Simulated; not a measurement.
# Simulated STM of Pd(100)-c(2x2)-Au surface alloy, part 2 of 3

What would an STM show on Pd(100)-c(2x2)-Au surface alloy at several biases?

Plane-wave DFT, PBE, built-in PAW (the session's first sound run).

So far, work function, upper face (eV): step 2 (relaxing the slab) 5.32.

## (3) Images and spectra

This step: plane-wave DFT, PBE, built-in PAW; Tersoff-Hamann images.

In the Tersoff-Hamann model the current follows the density of the states between the Fermi level and the bias, at the tip's place. That density is a faint tail, so the mesh is dense, empty bands are added and converged tightly, and narrow windows give the spectrum.

The input, input.yaml:

```yaml
crystal:
  lattice:
    - [3.89, 0.0, 0.0]
    - [0.0, 3.89, 0.0]
    - [0.0, 0.0, 23.135]
  atoms:
    - { symbol: Pd, position: [0.0, 0.5, 0.3674086881] }
    - { symbol: Pd, position: [0.5, 0.0, 0.3674086881] }
    - { symbol: Pd, position: [0.0, 0.0, 0.4514804409] }
    - { symbol: Pd, position: [0.5, 0.5, 0.4514804409] }
    - { symbol: Pd, position: [0.0, 0.5, 0.5384823808] }
    - { symbol: Pd, position: [0.5, 0.0, 0.5384823808] }
    - { symbol: Pd, position: [0.0, 0.0, 0.6254673772] }
    - { symbol: Au, position: [0.5, 0.5, 0.6299710384] }
kpoints:
  mp_grid: { grid: [16, 16, 1] }
hamiltonian:
  xc: pbe
scf:
  occupations: { method: fermi_dirac, width: 0.05 }
  convergence: { dr2_threshold: 1.0e-09 }
  n_extra_bands: 18
efield:
  axis: 3
  dipole_correction: true
  ramp_position: 0.97
  ramp_width: 0.06
output:
  band_densities:
    - { e_range: [-0.3, 0] }
    - { e_range: [-1.0, 0] }
    - { e_range: [-2.0, 0] }
    - { e_range: [0, 0.3] }
    - { e_range: [0, 1.0] }
    - { e_range: [0, 2.0] }
    - { e_range: [-2.0, -1.8] }
    - { e_range: [-1.8, -1.6] }
    - { e_range: [-1.6, -1.4] }
    - { e_range: [-1.4, -1.2] }
    - { e_range: [-1.2, -1.0] }
    - { e_range: [-1.0, -0.8] }
    - { e_range: [-0.8, -0.6] }
    - { e_range: [-0.6, -0.4] }
    - { e_range: [-0.4, -0.2] }
    - { e_range: [-0.2, 0.0] }
    - { e_range: [0.0, 0.2] }
    - { e_range: [0.2, 0.4] }
    - { e_range: [0.4, 0.6] }
    - { e_range: [0.6, 0.8] }
    - { e_range: [0.8, 1.0] }
    - { e_range: [1.0, 1.2] }
    - { e_range: [1.2, 1.4] }
    - { e_range: [1.4, 1.6] }
    - { e_range: [1.6, 1.8] }
    - { e_range: [1.8, 2.0] }
  band_residual_tolerance: 0.0001
  dos: { projected: true, e_range: [-5, 4] }
  write_potential: true
  write_density: true
  volumetric_format: npy
```

On the command line:

```bash
dft run input.yaml --threads 4 --pin off --max-ram 6144MiB --backend cpu --events-out ev --progress --plain --runs-dir out
```

Numbers of over 12 decimals in the logs are rounded to 6 here.

Output:

```text
[...]
Crystal: 8 atoms, lattice volume = 350.081 Å³
Basis set: ecut = 420 eV, 6893 PW (Γ)
Bands: 91, of which v1, the nominal top of the filled ones, is band 73 counted from 1 (72 counted from 0)
Symmetry: 8 space group operations
[...]
k-points: 45 of 256
[...]
SCF iter   1: F=—  HF=-61957.006239 eV  |F-HF|=—  |Δ(HF+E_count)|=         —  Δρ=1.15e-2  dr2=4.11e0  ethr=1.77e-3  p=0.011 e·Å  D=5.92e-3 V/Å  ΔV_dip=-0.14 eV  dr2_dipole=1.14e0  V_vac-E_F(+/−)=4.78/4.92 eV  ⟨swp⟩=8.4  Hψ=18659  notcnv=0  defer=196
[...]
SCF iter  15: F=-61956.902882 eV  HF=-61956.902882 eV  |F-HF|=1.16e-9  |Δ(HF+E_count)|=   1.82e-8  Δρ=1.96e-7  dr2=2.36e-10  ethr=1.00e-12  p=-0.017 e·Å  D=-8.79e-3 V/Å  ΔV_dip=0.20 eV  dr2_dipole=9.09e-12  V_vac-E_F(+/−)=5.30/5.10 eV  ⟨swp⟩=20.8  Hψ=19817  notcnv=0
SCF 1 converged in 15 iterations: F = -61956.902882 eV  dr2 = 2.36e-10
[...]
SCF converged after 15 iterations
Free energy (F): -61956.902882 eV
[...]
Internal energy: -61956.765238 eV  (E = F + TS)
E sigma→0 (E₀):  -61956.834060 eV
Entropy (-TS):   -0.137644 eV (-17.205 meV/atom)
Fermi energy:    3.390298 eV
Dipole field:    D = -0.008797 V/Å  (p = -0.017020 e·Å, saw-weighted, corrected)
Work function:   Φ+ = 5.3043 eV   Φ− = 5.1008 eV
[...]
--- Band table (eV; the first three rows and the last of 45) ---
  k-point 0: bands = [... 69 lower, 3.4660, 3.4660, 3.7695, 3.8050, 3.8424, 4.0341, 4.2990, 5.8119, ... 14 higher]
  k-point 1: bands = [... 69 lower, 3.3961, 3.4618, 3.6855, 3.7327, 3.7815, 3.9656, 4.4265, 5.9647, ... 14 higher]
  k-point 2: bands = [... 69 lower, 3.3424, 3.3956, 3.4457, 3.5804, 3.6320, 3.8040, 4.7498, 6.3501, ... 14 higher]
  k-point 44: bands = [... 69 lower, 3.1405, 3.2358, 3.2802, 5.0257, 5.0257, 5.0574, 5.1315, 5.7059, ... 14 higher]
--- Band densities, each state counted as filled ---
  window                                       electrons  max residual (eV)  cut levels
  e_range: [-0.3, 0]                            5.906250             5.0e-6           0
  e_range: [-1, 0]                             18.312500             5.0e-6           0
  e_range: [-2, 0]                             35.000000             5.0e-6           0
  e_range: [0, 0.3]                             3.000000             4.6e-5           0
  e_range: [0, 1]                               4.632812             4.7e-5           0
  e_range: [0, 2]                               7.101562             4.7e-5           0
  e_range: [-2, -1.8]                           2.632812             1.2e-6           0
  e_range: [-1.8, -1.6]                         3.242188             1.1e-6           0
  e_range: [-1.6, -1.4]                         3.757812             1.1e-6           0
  e_range: [-1.4, -1.2]                         2.867188             1.1e-6           0
  e_range: [-1.2, -1]                           4.187500             1.4e-6           0
  e_range: [-1, -0.8]                           3.671875             2.3e-6           0
  e_range: [-0.8, -0.6]                         3.914062             3.0e-6           0
  e_range: [-0.6, -0.4]                         3.523438             3.0e-6           0
  e_range: [-0.4, -0.2]                         3.406250             3.1e-6           0
  e_range: [-0.2, 0]                            3.796875             5.0e-6           0
  e_range: [0, 0.2]                             2.593750             4.6e-5           0
  e_range: [0.2, 0.4]                           0.867188             4.7e-5           0
  e_range: [0.4, 0.6]                           0.359375             4.2e-5           0
  e_range: [0.6, 0.8]                           0.492188             1.9e-5           0
  e_range: [0.8, 1]                             0.320312             2.2e-5           0
  e_range: [1, 1.2]                             0.375000             3.1e-5           0
  e_range: [1.2, 1.4]                           0.750000             2.9e-5           0
  e_range: [1.4, 1.6]                           0.125000             6.9e-6           0
  e_range: [1.6, 1.8]                           0.593750             2.9e-5           0
  e_range: [1.8, 2]                             0.625000             3.0e-5           0
```

Run time: 53 s. Hardware: 4 threads of Arm Neoverse V2, shared host; peak memory 1.9 GiB; 3.5 min of CPU time.

In the SCF lines HF is the Harris–Foulkes energy and dr2 the Hartree energy of the density residual, in eV; the loop may stop once dr2 is under the threshold and the program's other checks hold. Hψ counts applications of the Hamiltonian.

This step gave:

```yaml
energy_at_zero_smearing: -61956.8341 eV
work_function_upper_face: 5.304 eV
work_function_lower_face: 5.101 eV
dipole_along_the_normal: -0.01702 e·Å
decay_constant_at_minus_0p3_v: 1.235 Å⁻¹
decay_constant_at_minus_1_v: 1.300 Å⁻¹
decay_constant_at_minus_2_v: 1.337 Å⁻¹
decay_constant_at_plus_0p3_v: 1.209 Å⁻¹
decay_constant_at_plus_1_v: 1.184 Å⁻¹
decay_constant_at_plus_2_v: 1.066 Å⁻¹
step_between_the_vacuum_levels: 0.2035 eV
```

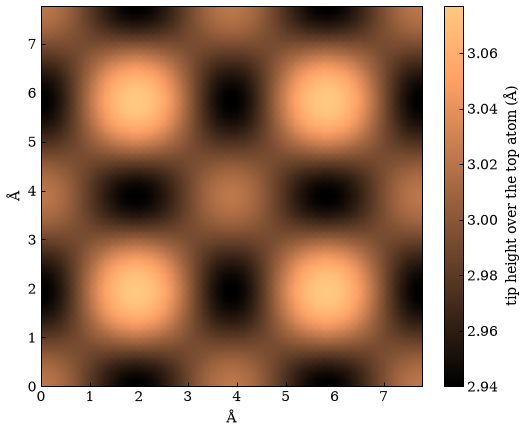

Tip height over the top atom over a1 and a2. Constant current at the density 2.109e-04 e/Å^3, sample bias +1 V. The cell is repeated, with its origin at the lower left corner.

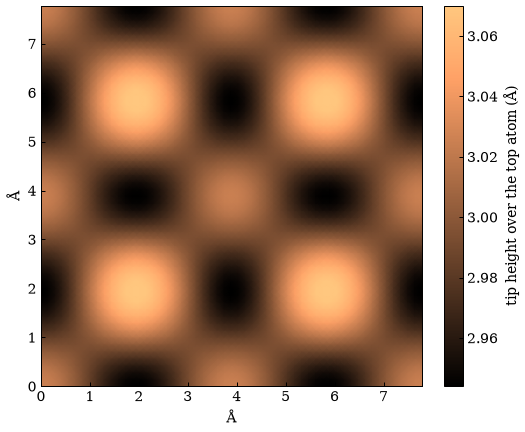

Tip height over the top atom over a1 and a2. Constant current at the density 7.441e-04 e/Å^3, sample bias +2 V. The cell is repeated, with its origin at the lower left corner.

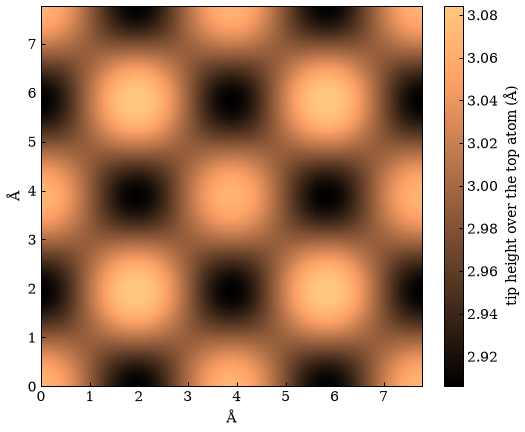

Tip height over the top atom over a1 and a2. Constant current at the density 2.251e-04 e/Å^3, sample bias -1 V. The cell is repeated, with its origin at the lower left corner.

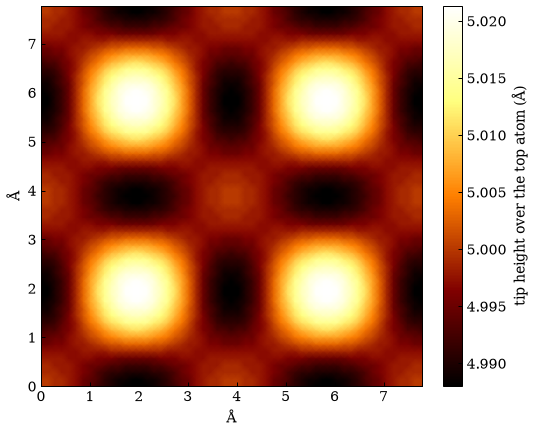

Tip height over the top atom over a1 and a2. Constant current at the density 1.246e-06 e/Å^3, sample bias -1 V. The cell is repeated, with its origin at the lower left corner.

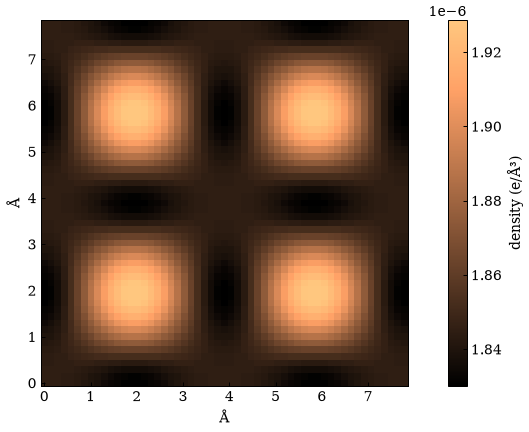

Density over a1 and a2. Constant height 5 Å over the top atom, sample bias +1 V. The cell is repeated, with its origin at the lower left corner.

Table of local density of states 4 A over the top atom by energy, zero at the Fermi level; values in e/(Å³ eV):

```
energy (eV)  mean over the cell  over Au (atom 8)  over Pd (atom 7)
      -1.90              4.6e-6            5.2e-6            3.8e-6
      -1.70              7.0e-6            1.0e-5            3.8e-6
      -1.50              6.6e-6            9.6e-6            4.0e-6
      -1.30              6.5e-6            1.1e-5            3.4e-6
      -1.10              1.5e-5            2.0e-5            1.2e-5
      -0.90              2.3e-5            2.8e-5            2.3e-5
      -0.70              1.5e-5            2.1e-5            1.3e-5
      -0.50              1.5e-5            1.5e-5            1.8e-5
      -0.30              1.3e-5            1.2e-5            1.6e-5
      -0.10              1.9e-5            2.0e-5            1.9e-5
       0.10              2.8e-5            2.8e-5            2.9e-5
       0.30              2.0e-5            2.3e-5            1.9e-5
       0.50              1.3e-5            1.5e-5            1.2e-5
       0.70              2.5e-5            2.6e-5            2.6e-5
       0.90              1.8e-5            1.9e-5            1.7e-5
       1.10              6.1e-5            6.3e-5            6.2e-5
       1.30              6.5e-5            7.6e-5            6.0e-5
       1.50              5.4e-5            5.6e-5            5.3e-5
       1.70              8.6e-5            8.5e-5            9.2e-5
       1.90              8.5e-5            8.7e-5            9.0e-5
```

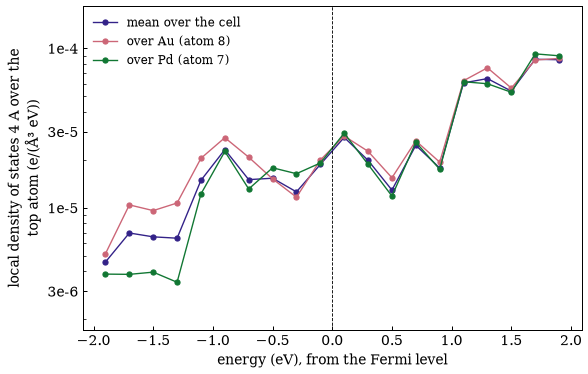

Local density of states 4 A over the top atom against energy.

States from -0.3 to 0 eV. The planar mean of the window's density by height over the top atom:

```
height over the top atom (Å)  planar mean of the window's density (e/Å³)
                        1.50                                     0.00206
                        1.75                                     0.00115
                        2.00                                      6.3e-4
                        2.25                                      3.5e-4
                        2.50                                      1.9e-4
                        2.75                                      1.1e-4
                        3.00                                      5.8e-5
                        3.25                                      3.2e-5
                        3.50                                      1.7e-5
                        3.75                                      9.4e-6
                        4.00                                      5.1e-6
                        4.25                                      2.7e-6
                        4.50                                      1.5e-6
                        4.75                                      7.8e-7
                        5.00                                      4.2e-7
                        5.25                                      2.2e-7
                        5.50                                      1.2e-7
                        5.75                                      6.4e-8
                        6.00                                      3.5e-8
                        6.25                                      1.9e-8
                        6.50                                      1.0e-8
                        6.75                                      5.4e-9
                        7.00                                      3.0e-9
```

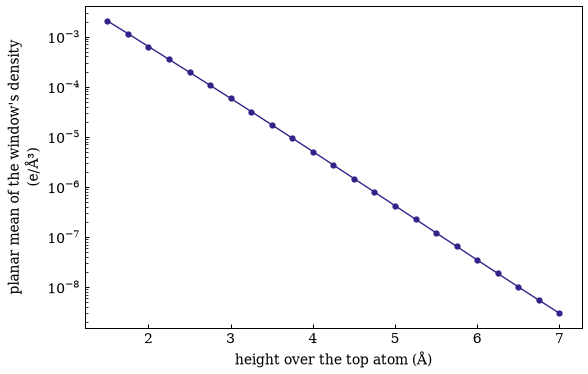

Planar mean of the window's density against height over the top atom.

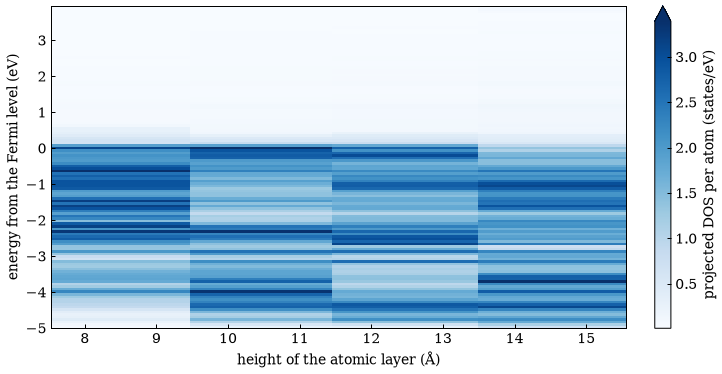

Projected DOS per atom over height of the atomic layer and energy from the Fermi level. Layers: Pd2 Pd2 Pd2 PdAu from below.

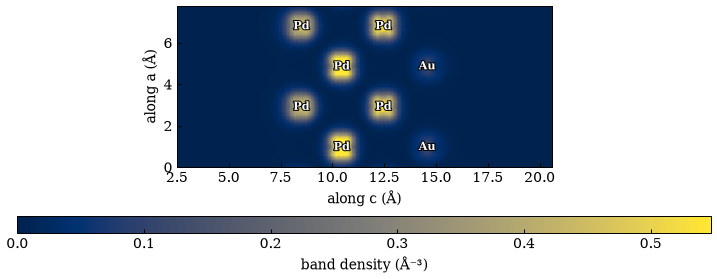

Band density in the ca plane at fractional y = 0.500, with atoms of Pd and Au within 0.2 Å of it. The map starts off the cell's origin, so that atoms lie inside it. The far vacuum is left out of the map.

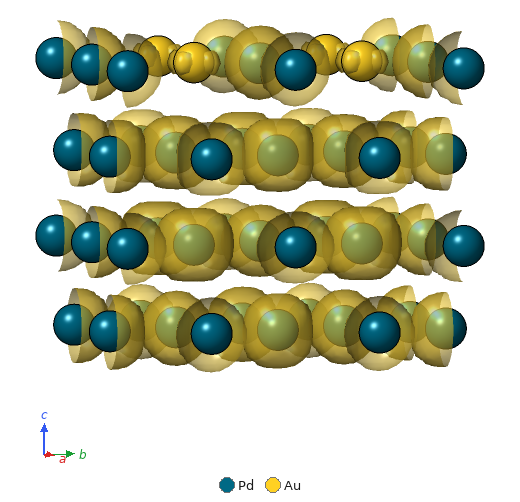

Surface of band density = 0.088 Å⁻³, which holds about 70 % of the integral of its size. 2×2×1 cells are drawn.

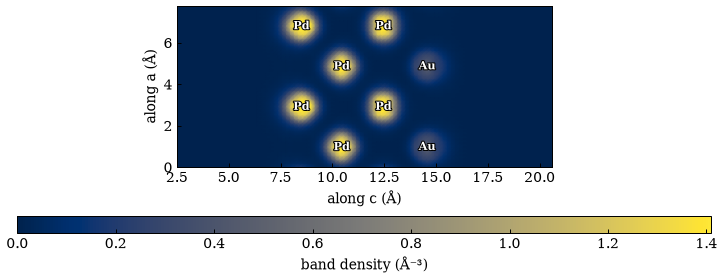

Band density in the ca plane at fractional y = 0.500, with atoms of Pd and Au within 0.2 Å of it. The map starts off the cell's origin, so that atoms lie inside it. The far vacuum is left out of the map.

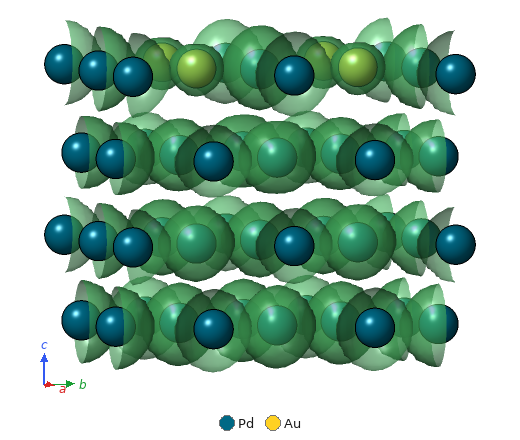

Surface of band density = 0.23 Å⁻³, which holds about 70 % of the integral of its size. 2×2×1 cells are drawn.

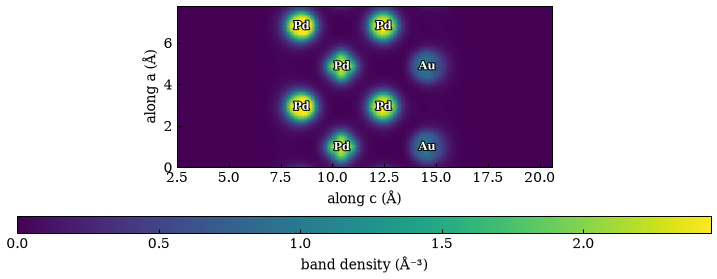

Band density in the ca plane at fractional y = 0.500, with atoms of Pd and Au within 0.2 Å of it. The map starts off the cell's origin, so that atoms lie inside it. The far vacuum is left out of the map.

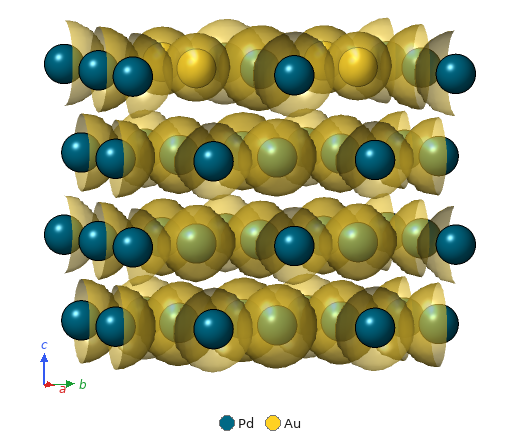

Surface of band density = 0.38 Å⁻³, which holds about 70 % of the integral of its size. 2×2×1 cells are drawn.

By hand: a state at energy E under a flat barrier decays with κ = 0.512 √(barrier in eV) Å⁻¹. For the window at +0.3 V the mean barrier is 5.30 − (+0.15) = 5.15 eV, so κ = 1.16 Å⁻¹ for states at the zone centre; the fit gives 1.21 Å⁻¹. It is larger, as for states with momentum along the surface, which decay faster.

Over the biases and setpoints the corrugation runs from 0.011 to 0.21 Å.

## (4) Varying the input

A run with a changed input: it repeats the earlier run that gave the images with kpoints.mp_grid.grid from [16, 16, 1] to [4, 4, 1]; its output block differs too.

input.yaml, the sections that differ from step 3:

```yaml
kpoints:
  mp_grid: { grid: [4, 4, 1] }
output:
  band_densities: [{ e_range: [-1.0, 0] }, { e_range: [0, 1.0] }]
  write_potential: true
  write_density: true
  volumetric_format: npy
# crystal, hamiltonian, scf, efield: as in step 3
```

Output:

```text
[...]
Crystal: 8 atoms, lattice volume = 350.081 Å³
Basis set: ecut = 420 eV, 6893 PW (Γ)
Bands: 91, of which v1, the nominal top of the filled ones, is band 73 counted from 1 (72 counted from 0)
Symmetry: 8 space group operations
[...]
k-points: 6 of 16
[...]
SCF iter   1: F=—  HF=-61956.990886 eV  |F-HF|=—  |Δ(HF+E_count)|=         —  Δρ=9.51e-3  dr2=2.82e0  ethr=1.77e-3  p=0.011 e·Å  D=5.92e-3 V/Å  ΔV_dip=-0.14 eV  dr2_dipole=8.02e-1  V_vac-E_F(+/−)=4.73/4.87 eV  ⟨swp⟩=8.5  Hψ=2478  notcnv=0  defer=27
[...]
SCF iter  17: F=-61956.911179 eV  HF=-61956.911179 eV  |F-HF|=2.41e-9  |Δ(HF+E_count)|=   8.98e-9  Δρ=3.36e-7  dr2=7.89e-10  ethr=1.00e-12  p=-0.019 e·Å  D=-9.82e-3 V/Å  ΔV_dip=0.23 eV  dr2_dipole=5.51e-11  V_vac-E_F(+/−)=5.13/4.90 eV  ⟨swp⟩=15.5  Hψ=1792  notcnv=0
SCF 1 converged in 17 iterations: F = -61956.911179 eV  dr2 = 7.89e-10
[...]
SCF converged after 17 iterations
Free energy (F): -61956.911179 eV
[...]
Internal energy: -61956.791507 eV  (E = F + TS)
E sigma→0 (E₀):  -61956.851343 eV
Entropy (-TS):   -0.119672 eV (-14.959 meV/atom)
Fermi energy:    3.535562 eV
Dipole field:    D = -0.009825 V/Å  (p = -0.019008 e·Å, saw-weighted, corrected)
Work function:   Φ+ = 5.1294 eV   Φ− = 4.9021 eV
[...]
--- Band table (eV; the first three rows and the last of 6) ---
  k-point 0: bands = [... 69 lower, 3.5649, 3.5649, 3.8699, 3.9071, 3.9590, 4.1565, 4.3364, 5.8538, ... 14 higher]
  k-point 1: bands = [... 69 lower, 3.1188, 3.2383, 3.2661, 3.5142, 3.5795, 3.8247, 5.1486, 5.7371, ... 14 higher]
  k-point 2: bands = [... 69 lower, 2.6721, 2.8035, 2.9483, 3.3947, 3.5044, 3.8042, 4.1734, 5.6899, ... 14 higher]
  k-point 5: bands = [... 69 lower, 3.2415, 3.3366, 3.3845, 5.0964, 5.0964, 5.1351, 5.2093, 5.7837, ... 14 higher]
--- Band densities, each state counted as filled ---
  window                                       electrons  max residual (eV)  cut levels
  e_range: [-1, 0]                             17.625000             4.7e-6           0
  e_range: [0, 1]                               5.375000             3.3e-4           0
```

Elapsed: 5.9 s, on 4 threads; peak memory 0.88 GiB.

```
                                  quantity  this run  earlier run  difference
            work function, upper face (eV)     5.129        5.304       -0.17
            work function, lower face (eV)     4.902        5.101       -0.20
             dipole along the normal (e·Å)  -0.01901     -0.01702     -0.0020
              decay constant at -1 V (Å⁻¹)     1.320        1.300       0.020
corrugation at -1 V, setpoint from 3 Å (Å)    0.1905       0.1810      0.0095
              decay constant at +1 V (Å⁻¹)     1.114        1.184      -0.070
corrugation at +1 V, setpoint from 3 Å (Å)    0.1325       0.1390     -0.0065
```

What moves beyond 0.01 in its unit (for the dipole 0.5 % and 5e-5 e·Å, for corrugations under 0.1 Å a tenth of their size): dipole along the normal (-0.00199 e·Å), work function, lower face (-0.199 eV), work function, upper face (-0.175 eV), decay constant at +1 V (-0.0703 Å⁻¹) and decay constant at -1 V (+0.0195 Å⁻¹).

The change shows in the results, which are not taken further.

(Continued in part 3 of 3.)

[Logs are printed without paths, hosts, clocks, repeated set-up lines and the standing remarks that a program may print on its own settings, such as how far it seeks lower states.]

[Hosts, paths, dates, database ids (printed as entryN), source tags and the programs' standing remarks are cut or masked in the printed files.]
